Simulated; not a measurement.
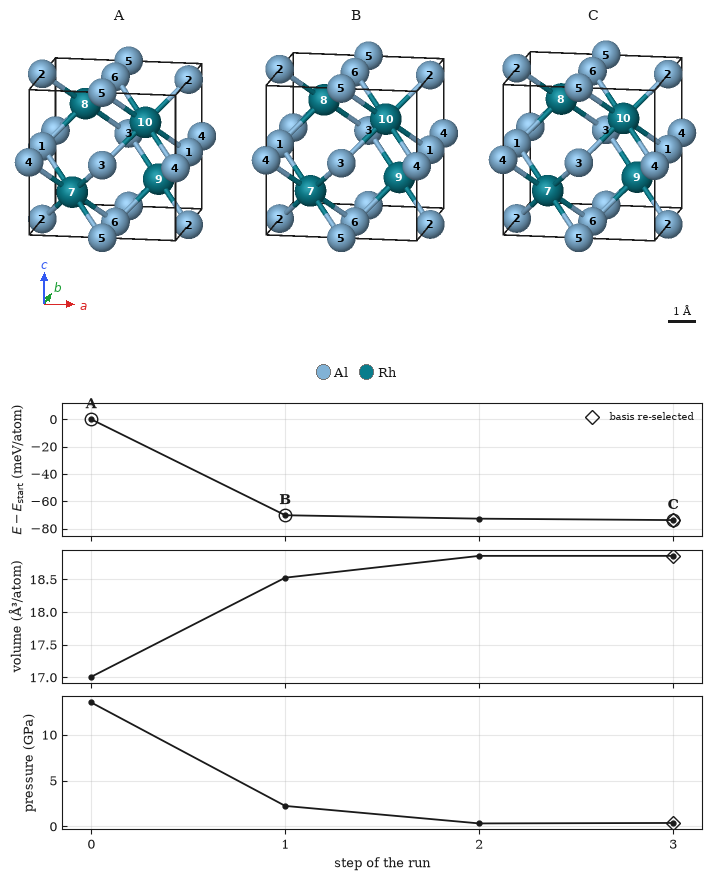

Frames of a relaxation of crystalline Al3Rh2 (a generated structure, set up in Pn-3m) (coarse preliminary run), marked on the history of the run. The picture is a ball-and-stick view of the cell of the calculation, seen slightly off an axis.

Computed with DFT PBE, scalar-relativistic, plane waves, PAW. Set-up: plane-wave cutoff 420 eV; k-point mesh 4 × 4 × 4; occupations gaussian; smearing width 0.1 eV; no spin polarisation; cell and atoms relaxed; force threshold 0.04 eV/Å; at most 70 steps.

What happens along the run?

Over 2 accepted moves (3 points after the start) the energy falls by 73.8 meV per atom. All forces vanish by symmetry, so only the cell relaxes. The pressure goes from 13.53 to 0.38 GPa. The SCF was repeated once at an unchanged geometry on a basis and grid sized afresh for the cell, which shifted the energy by 1.0 meV per atom at most. The atoms keep their places relative to the cell (all moves are under 0.005 Å). The drawn cell changes as follows: a = b = c 5.541 → 5.735 Å (+3.5 %); the volume changes by +10.9 %. Among the contacts that change: Al1–Rh10 2.399 → 2.483 Å. The space group stays Pn-3m (No. 224). Cost: 22 s on 1 thread of AMD EPYC 7R43 64-Core Processor (Zen 3) (shared host), peak memory 0.46 GiB. Energy changes below include the shifts from bases selected anew. From step 0 to 1: volume +8.9 %, energy −70.2 meV per atom. From step 1 to 3: volume +1.8 %, energy −3.6 meV per atom.

```json
{"step": "0", "E − E(0), meV/atom": "0.00", "pressure, GPa": "13.53", "volume, Å³/atom": "17.010", "note": ""}
{"step": "1", "E − E(0), meV/atom": "-70.24", "pressure, GPa": "2.24", "volume, Å³/atom": "18.527", "note": ""}
{"step": "2", "E − E(0), meV/atom": "-72.75", "pressure, GPa": "0.33", "volume, Å³/atom": "18.861", "note": ""}
{"step": "3", "E − E(0), meV/atom": "-73.79", "pressure, GPa": "0.38", "volume, Å³/atom": "18.861", "note": "same geometry, new basis"}
```
